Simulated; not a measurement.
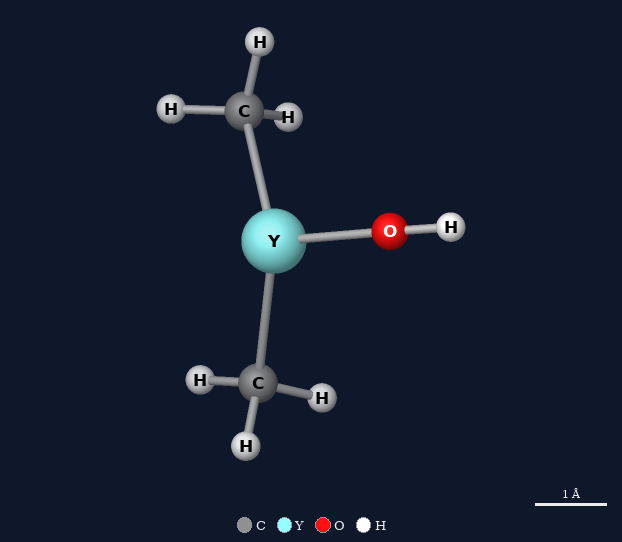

The picture shows the input geometry.

Input:

```yaml
crystal:
  periodic: [false, false, false]
  atoms:
    - {symbol: C, position_ang: [-0.676373, 1.729796, -0.851642]}
    - {symbol: Y, position_ang: [0.128367, -0.482138, -0.694135]}
    - {symbol: C, position_ang: [1.385552, -0.762874, 1.282370]}
    - {symbol: O, position_ang: [-1.225452, -1.915641, -1.049653]}
    - {symbol: H, position_ang: [-1.387641, 1.920403, -1.664686]}
    - {symbol: H, position_ang: [-1.198754, 1.993124, 0.079803]}
    - {symbol: H, position_ang: [0.130982, 2.469583, -0.955533]}
    - {symbol: H, position_ang: [0.721114, -0.922058, 2.143107]}
    - {symbol: H, position_ang: [1.980339, 0.130737, 1.519653]}
    - {symbol: H, position_ang: [2.079649, -1.614190, 1.281153]}
    - {symbol: H, position_ang: [-1.937784, -2.546742, -1.090447]}
basis:
  gaussian: {orbitals: def2-SVP}
hamiltonian: {xc: {name: r2SCAN}}
correlation: {method: rpa}
md: {timestep: 1 fs, n_steps: 20, ensemble: nvt_nose_hoover, temperature: 300, initial_velocities: maxwell_boltzmann, seed: 490}
```

It was started with:

```sh
dft run in.yaml --threads 4 --pin off --events-out ev --progress --plain --max-ram 10444MiB
```

Result:

```
Error: forces are implemented only for Hartree–Fock and Kohn–Sham states of molecules, for MP2, coupled cluster and FCI on these and for active spaces without a correction or with SC-NEVPT2: ask for no forces
```

The input was rejected before any iteration.

The run behind this (11 atoms in its input) lasted 0.05 s of wall time on 4 threads of Arm Neoverse V1. The host was shared, and the program was a development build.
